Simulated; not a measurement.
# The crystal structure of LiBr

LiBr in the cubic space group F4̄3m, with a = 5.808 Å. This is the relaxed structure, by PBEsol.

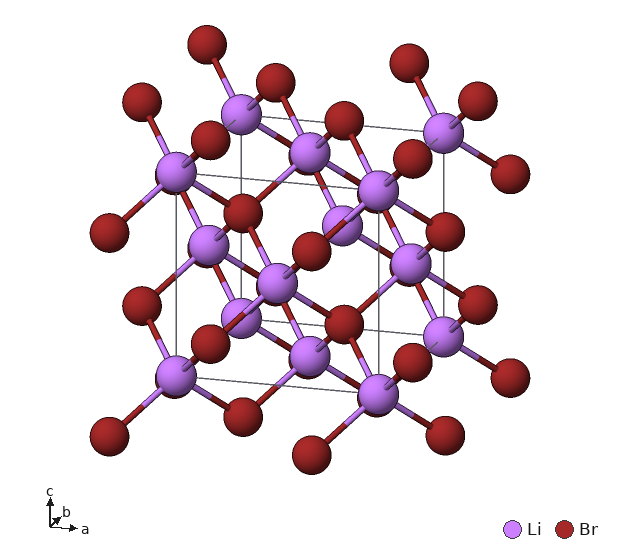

The frame is the conventional cell. Atoms beyond the cell are drawn where they complete the neighbours of those inside.

Around each Li lie four Br, at the corners of a regular tetrahedron, 2.51 Å away. The LiBr₄ tetrahedra share corners with one another. Each Br is bound to four Li. Taken together, the bonds run through the whole crystal in three dimensions.

With 4 formula units in a cell of 195.9 Å³ the density is 2.94 g/cm³. This arrangement was built for the calculation; it isn't taken from a measured crystal.

Run time: 1.7 s on 4 threads of Arm Neoverse V2, shared host (cell relaxation, PBEsol, LiBr, 2 atoms, k-mesh 8×8×8, cutoff 420 eV).
